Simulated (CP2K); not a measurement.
# PM6 run of C2N2 (bisisocyanide)

What is the vertical singlet–triplet gap of C2N2 (bisisocyanide) at PM6? 

The results are computed with CP2K 2026.2.

8 further runs of the same task are left out: 5 that didn't finish, 3 set aside as unsound or not needed.

## (1) The structure to begin with

C2N2: 4 atoms, total charge 0, spin state singlet. As SMILES, `[C-]#[N+][N+]#[C-]`. Geometry: relaxed at PBE0-D4/def2-TZVP.

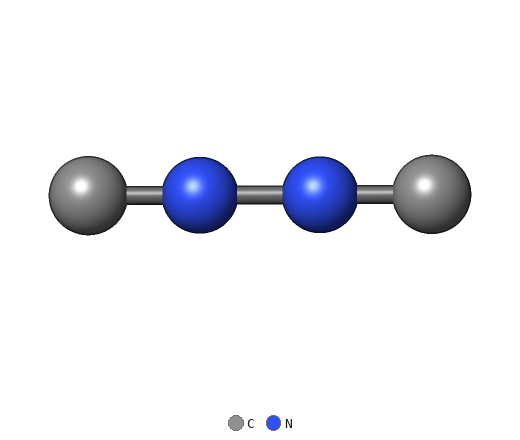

Viewed from a chosen angle; carbon grey, nitrogen blue.

## (2) A single-point energy at PM6

The input, molecule.xyz:

```xyz
4

C     -0.612040     1.680100     0.265350
N     -0.214170     0.587980     0.092870
N      0.214200    -0.587980    -0.092860
C      0.612010    -1.680110    -0.265370
```

The input, mol.inp:

```
&GLOBAL
   PROJECT mol
   RUN_TYPE ENERGY
   PRINT_LEVEL MEDIUM
&END GLOBAL
&FORCE_EVAL
   METHOD Quickstep
   &DFT
      &QS
         METHOD PM6
         EPS_DEFAULT 1.0E-10
         &SE
            &COULOMB
               CUTOFF [angstrom] 50
               RC_RANGE [angstrom] 0
            &END COULOMB
            &EXCHANGE
               CUTOFF [angstrom] 50
               RC_RANGE [angstrom] 0
            &END EXCHANGE
         &END SE
      &END QS
      &POISSON
         PERIODIC NONE
         POISSON_SOLVER ANALYTIC
      &END POISSON
      &SCF
         SCF_GUESS ATOMIC
         EPS_SCF 1.0E-06
         MAX_SCF 80
         ADDED_MOS 2
         &DIAGONALIZATION
            ALGORITHM STANDARD
         &END DIAGONALIZATION
         &MIXING
            METHOD DIRECT_P_MIXING
            ALPHA 0.4
         &END MIXING
      &END SCF
      &PRINT
         &MOMENTS
            PERIODIC F
            REFERENCE COM
            MAX_MOMENT 1
         &END MOMENTS
         &MO ON
            ENERGIES T
            OCCUPATION_NUMBERS T
            NDIGITS 6
            &EACH
               QS_SCF 0
            &END EACH
            ADD_LAST NUMERIC
         &END MO
         &HIRSHFELD OFF
         &END HIRSHFELD
      &END PRINT
   &END DFT
   &SUBSYS
      &CELL
         ABC 17.2 19.4 16.5
         PERIODIC NONE
      &END CELL
      &TOPOLOGY
         COORD_FILE_NAME molecule.xyz
         COORD_FILE_FORMAT XYZ
         &CENTER_COORDINATES
         &END CENTER_COORDINATES
      &END TOPOLOGY
   &END SUBSYS
&END FORCE_EVAL
```

Run with:

```
OMP_NUM_THREADS=1 cp2k.psmp -i mol.inp -o mol.out
```

Standard output:

```text
CP2K| version string:                                       CP2K version 2026.2
[...]
 GLOBAL| Method name                                                        CP2K
[...]
 GLOBAL| Run type                                                         ENERGY
[...]
                             - Atoms:                                          4
[...]
                             - Spherical basis functions:                     16
[...]
 Number of electrons:                                                         18
[...]
     1 P_Mix/Diag. 0.40E+00    0.0     0.86548748       -17.2775138342 -1.73E+01
[...]
    15 DIIS/Diag.  0.15E-06    0.0     0.00000026       -22.0239400351 -2.19E-11
  *** SCF run converged in    15 steps ***
  Core-core repulsion energy [eV]:                            877.86770723249776
  Core Hamiltonian energy [eV]:                              -960.82517414673623
  Two-electron integral energy [eV]:                        -1032.68883882748673
  Electronic energy [eV]:                                   -1477.16959356047960
  Total energy [eV]:                                         -599.30188632798183
  Atomic reference energy [eV]:                               604.92731815430443
  Heat of formation [kcal/mol]:                               129.72554998413241
[...]
 SE_DIPOLE| Moment [Debye]          0.00002855      -0.00006262      -0.00000733
 SE_DIPOLE| Derivative [a.u.]       0.00000000       0.00000000       0.00000000
 ENERGY| Total FORCE_EVAL ( QS ) energy [hartree]            -22.023940035066843
[...]
```

It took 0.22 s on 1 thread of Arm Neoverse V2, shared host.

## (3) The triplet

molecule.xyz is that of step 2.

The input, gas.inp:

```
&global
  project gas
  run_type ENERGY
  print_level MEDIUM
&end global
&force_eval
  method QS
  &dft
    charge 0
    multiplicity 3
    uks T
    # Quickstep
    &qs
      method PM6
      eps_default 1.0E-10
      &se
        &coulomb
          cutoff [angstrom] 50
          rc_range [angstrom] 0
        &end coulomb
        &exchange
          cutoff [angstrom] 50
          rc_range [angstrom] 0
        &end exchange
      &end se
    &end qs
    # cluster boundary conditions
    &poisson
      periodic NONE
      poisson_solver ANALYTIC
    &end poisson
    # self-consistent field
    &scf
      scf_guess ATOMIC
      eps_scf 1.0E-06
      max_scf 80
      added_mos 2
      &diagonalization
        algorithm STANDARD
      &end diagonalization
      &mixing
        method DIRECT_P_MIXING
        alpha 0.4
      &end mixing
    &end scf
    &print
      &moments
        periodic F
        reference COM
        max_moment 1
      &end moments
      &mo ON
        energies T
        occupation_numbers T
        ndigits 6
        &each
          qs_scf 0
        &end each
        add_last NUMERIC
      &end mo
      &hirshfeld OFF
      &end hirshfeld
    &end print
  &end dft
  &subsys
    &cell
      abc [angstrom] 17.2 19.4 16.5
      periodic NONE
    &end cell
    &topology
      coord_file_name molecule.xyz
      coord_file_format XYZ
      &center_coordinates
      &end center_coordinates
    &end topology
  &end subsys
&end force_eval
```

Run with:

```
OMP_NUM_THREADS=1 cp2k.psmp gas.inp > gas.out
```

Standard output:

```text
CP2K| version string:                                       CP2K version 2026.2
[...]
 GLOBAL| Method name                                                        CP2K
[...]
 GLOBAL| Run type                                                         ENERGY
[...]
                             - Atoms:                                          4
[...]
                             - Spherical basis functions:                     16
[...]
 Number of electrons:                                                         10
[...]
     1 P_Mix/Diag. 0.40E+00    0.0     0.43495216       -17.2775138342 -1.73E+01
[...]
    35 DIIS/Diag.  0.29E-06    0.0     0.00000054       -21.8457417689  7.89E-12
  *** SCF run converged in    35 steps ***
  Core-core repulsion energy [eV]:                            877.86770723249776
  Core Hamiltonian energy [eV]:                              -952.98697000786240
  Two-electron integral energy [eV]:                        -1038.66720425920767
  Electronic energy [eV]:                                   -1472.32057213746634
  Total energy [eV]:                                         -594.45286490496846
  Atomic reference energy [eV]:                               604.92731815430443
  Heat of formation [kcal/mol]:                               241.54664930699994
[...]
 SE_DIPOLE| Moment [Debye]          0.00007451      -0.00002663       0.00002473
 SE_DIPOLE| Derivative [a.u.]       0.00000000       0.00000000       0.00000000
 ENERGY| Total FORCE_EVAL ( QS ) energy [hartree]            -21.845741768908283
[...]
```

Run time: 0.26 s. Hardware: 1 thread of Arm Neoverse V2, shared host.

## (4) Outcome

Level: PM6.

| quantity | value |
| --- | --- |
| singlet: total energy | -22.02394 Eh |
| singlet: dipole moment | 0.00 D |
| singlet: HOMO energy | -11.57 eV |
| singlet: LUMO energy | 0.19 eV |
| singlet: HOMO–LUMO gap | 11.77 eV |
| singlet: heat of formation | 129.7 kcal/mol |
| triplet: total energy | -21.84574 Eh |
| triplet: dipole moment | 0.00 D |
| triplet: HOMO energy (highest over α and β) | -7.69 eV |
| triplet: LUMO energy (lowest over α and β) | -5.10 eV |
| triplet: heat of formation | 241.5 kcal/mol |
| vertical energy of the triplet above the singlet | 4.849 eV |

In words: At this shape the triplet lies 4.85 eV (468 kJ/mol) above the singlet.
